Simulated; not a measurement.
# Single-point calculation, with input and output: P

P (Pm-3m, 1 atom in the cell), computed with DFT, PBE, plane waves, PAW.

The structure was made by a generator, so it may or may not be a known phase. The run did not end well. Figures and captions count atoms from 1; the log counts them from 0 in places.

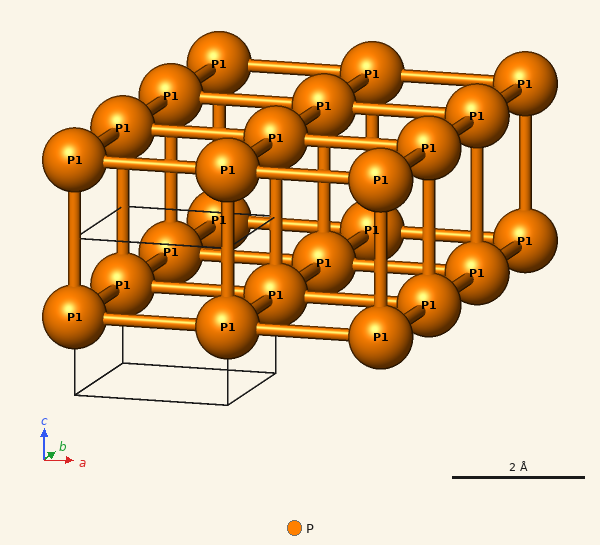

Fig. 1: The structure as given in the input (ball-and-stick view of the cell of the calculation, repeated 2 × 3 × 2, seen slightly off an axis; atoms are numbered from 1 in the order of the input). Near neighbours in the crystal (not all of them lie inside the picture): P has 6 P at 2.45 Å.

Input
```yaml
crystal:
  lattice:
    - [2.4472436912, 0.0, 0.0]
    - [0.0, 2.4472436912, 0.0]
    - [0.0, 0.0, 2.4471824756]
  atoms:
    - { symbol: P, position: [0.0, 0.0, 0.5] }
basis:
  ecutwfc: 420
kpoints:
  mp_grid: { grid: [16, 16, 16] }
hamiltonian:
  xc: pbe
scf:
  occupations: { method: fermi_dirac, width: 0.15 }
  lower_state_search: full
output:
  forces: true
  eigenvalues: true
  stress: true
```

Run on 1 thread of Intel Xeon @ 2.90GHz (Ice Lake), 192 GiB of memory available, shared host.

Launch command:
```bash
dft run input.yaml --threads 1 --pin off --max-ram 2048MiB --backend cpu --events-out ev --progress --plain --runs-dir out
```

The program's output
```
Warning: 32 symmetry operations that the atoms keep within the bar at which the run's group was sought (crystal.symmetry.tolerance 1.0e-5, or twice it) were not taken beside the 16 unitary ones that the detection took (of a slab, those that keep its plane). If the more symmetric cell is meant, write the vectors of crystal.lattice to more decimals, or, with the positions in fractional coordinates, give it by lengths and angles (which lays the cell in the standard orientation, to which the deck's other Cartesian keys then refer), with the lengths that are meant to be equal typed equal, the angles likewise, and each angle that the symmetry fixes typed at its exact value (of a frozen-density pass: in the run whose state it reads). The detection then takes those 32 too, where the atoms keep them as a group. The lattice (crystal.lattice as typed, or as saved on a frozen-density pass laid at its state's geometry) misses each of them by more than the tolerance, the farthest off changing a squared length by the fraction 5.0e-5. The run does not impose them: its cell is that one, or, where this deck is also told that its lattice was moved onto its group, that cell laid onto the operations that were taken. If the cell is strained on purpose, what lies past the tolerance is rightly left out.
the run goes by scf.lower_state_search full: where its kind and settings allow, a search for a lower-energy state can add stability tests and further SCF calculations, which can take many times as long as the SCF (see the manual's entry of the key); standard usually adds fewer, off none
Engine: dft, x86_64-unknown-linux-gnu
Pseudopotentials: kind: paw
Pseudopotential: P, paw, valence charge 5, recommended cutoff 420 eV (normal), P.paw
Functional definition: PBE
  parameter kappa = 0.804
  parameter beta = 0.06672455060314922
  exchange = pbe_x(kappa = kappa, mu = beta*pi^2/3)
  correlation = pbe_c(beta = beta)
Crystal: 1 atoms, lattice volume = 14.656 Å³
Basis set: ecut = 420 eV, 257 PW (Γ), exchange–correlation on 36×36×36 points (8 copies of the dense FFT grid, shifted against one another)
Bands: 7, of which v1, the nominal top of the filled ones, is band 3 counted from 1 (2 counted from 0)
Symmetry: 16 space group operations
Space group: P4/mmm (ITA 123), of the structure as read, at distance tolerance 2.4e-5 Å
k-points: 405 of 4096
Non-local potential: P, projectors of the file, l = 0: 2, l = 1: 2, l = 2: 2
PAW form: soft (Blöchl's): semilocal exchange-correlation on the pseudo side does not see the compensation charge
PAW one-centre angular grid: P, 110 points (default); XC on 64 Gauss nodes
Initial density: superposition of atomic densities (neutral atoms: chi_scale 0, normalization atom), corrected by the library's trained network
Initial wavefunctions: pseudopotential atomic-orbital guess
Functional: x = pbe(κ = 0.804, μ = 0.2195149727645171), c = pbe(β = 0.06672455060314922)
SCF iter   1: F=—  HF=-755.597618 eV  |F-HF|=—  |Δ(HF+E_count)|=         —  Δρ=2.12e-3  dr2=4.85e-4  ethr=1.77e-3  ⟨swp⟩=5.8  Hψ=25941  notcnv=0
preconditioner: auto → none  [metal: Δε(μ)=0.156 eV  Ē_g=15.754 eV  σ=0.150 eV  W_gap=0.24  n_scr=0 (ndim 8)  ℏωp=21.7 eV  f_vac=0.000  D(μ)=0.25/eV (n_scr^D=0)]
SCF iter   2: F=—  HF=-755.597659 eV  |F-HF|=—  |Δ(HF+E_count)|=   4.10e-5  Δρ=9.39e-4  dr2=6.55e-5  ethr=9.70e-6  ⟨swp⟩=1.8  Hψ=6584  notcnv=0
SCF iter   3: F=—  HF=-755.597680 eV  |F-HF|=—  |Δ(HF+E_count)|=   2.15e-5  Δρ=1.96e-4  dr2=3.31e-6  ethr=1.31e-6  ⟨swp⟩=1.0  Hψ=2814  notcnv=0
iter 4 did not close the SCF: its close was put off for the readings that it lacked (scf_convergence_deferred on its scf_iter line)
SCF iter   4: F=-755.597682 eV  HF=-755.597682 eV  |F-HF|=6.45e-9  |Δ(HF+E_count)|=   1.13e-6  Δρ=1.43e-5  dr2=3.12e-8  ethr=6.61e-8  ⟨swp⟩=1.4  Hψ=2992  notcnv=0
iter 5 did not close the SCF: its close was put off for the readings that it lacked (scf_convergence_deferred on its scf_iter line)
SCF iter   5: F=-755.597682 eV  HF=-755.597682 eV  |F-HF|=1.64e-10  |Δ(HF+E_count)|=   6.11e-9  Δρ=2.31e-6  dr2=7.87e-10  ethr=6.24e-10  ⟨swp⟩=2.2  Hψ=3746  notcnv=0
SCF iter   6: F=-755.597682 eV  HF=-755.597682 eV  |F-HF|=1.59e-12  |Δ(HF+E_count)|=  6.73e-11  Δρ=1.39e-7  dr2=2.52e-12  ethr=1.57e-11  ⟨swp⟩=2.7  Hψ=14548  notcnv=0
SCF 1 converged in 6 iterations: F = -755.597682 eV  dr2 = 2.52e-12
  greatest PAW one-centre occupation: 0.802 electrons in one spin orbital (limit 2), on the P atom at site 0 (counted from 0), in its partial waves of l = 0
Symmetry: 1 space group operations
k-points: 2052 of 4096 (time reversal used)
Initial density: read from a saved state, or passed on in memory by an earlier SCF of this step, an earlier step, the calling program or the single point that the run made first
iter 1 solved again at ethr=2.27e-7 eV; its pass at ethr=3.10e-3 eV (dr2=1.14e-5 eV) is discarded
SCF iter   1: F=—  HF=-755.597682 eV  |F-HF|=—  |Δ(HF+E_count)|=         —  Δρ=1.72e-7  dr2=1.58e-12  ethr=2.27e-7  ⟨swp⟩=3.3  Hψ=174908  notcnv=0
eigensolver tolerance schedule: the retry pair's looser diagonalisation over-reported the residual by 7209147.77 of it (diagonalisation noise at an unbounded share of the residual, at the tolerance the schedule requests for it); recorded, not acted on — ethr = c·dr2/N_el stays at c = 1.0e-1
SCF iter   2: F=-755.597682 eV  HF=-755.597682 eV  |F-HF|=7.96e-13  |Δ(HF+E_count)|=   5.94e-9  Δρ=1.14e-7  dr2=1.55e-12  ethr=1.00e-12  ⟨swp⟩=3.5  Hψ=32741  notcnv=0
SCF 2 converged in 2 iterations: F = -755.597682 eV  dr2 = 1.55e-12
Step cancelled. What follows is not a result of the run: it is the report of the last solve that finished, which converged after 2 SCF iterations.
Free energy (F): -755.597682 eV
Harris-Foulkes:  -755.597682 eV  (|F-HF|=7.96e-13)
Internal energy: -755.577847 eV  (E = F + TS)
E sigma→0 (E₀):  -755.587765 eV
Entropy (-TS):   -0.019834 eV (-19.834 meV/atom)
Fermi energy:    10.980208 eV
--- Per-component energies (eV) ---
  E_band       = 21.043672
  E_kinetic    = 71.332897
  E_local      = -25.956994  (includes V_loc(G=0)·N_el)
  E_nonlocal   = 33.263271
  E_hartree    = 5.734783
  E_xc         = -62.071265
  E_vxc        = -61.644525  (∫ρ·V_xc dr)
  E_paw        = -569.194651  (= ΣΔE_a)
  E_vpaw       = -7.420550  (= ΣTr[D̂ρ^β])
  E_aug_tail   = 0.000003  (compensation charges beyond the density's cutoff)
  E_ewald      = -208.685891
  E_smearing   = -0.019834  (= −TS)
  E_closure    = 0.000000  (closes the sum)
  Σ components = -755.597682   (vs F -755.597682, Δ=0.00e0)
End of that report.
Error: SIGTERM received: cancelled by the caller after 13 completed passes of a stability check
```

Outcome

| quantity | value |
| --- | --- |
| outcome | stopped at the time limit |
| space group (tolerance 0.01 Å) | Pm-3m (221) |
| wall time | 53 s |
| peak memory | 0.73 GiB |

What went wrong

Settings chosen away from the usual ones: scf.lower_state_search set to full; kpoints.mp_grid.grid set to [16, 16, 16] (from [24, 24, 24]). The run was cut off by its time limit, so the output is incomplete. The program warns: near-symmetries of the structure were not used.
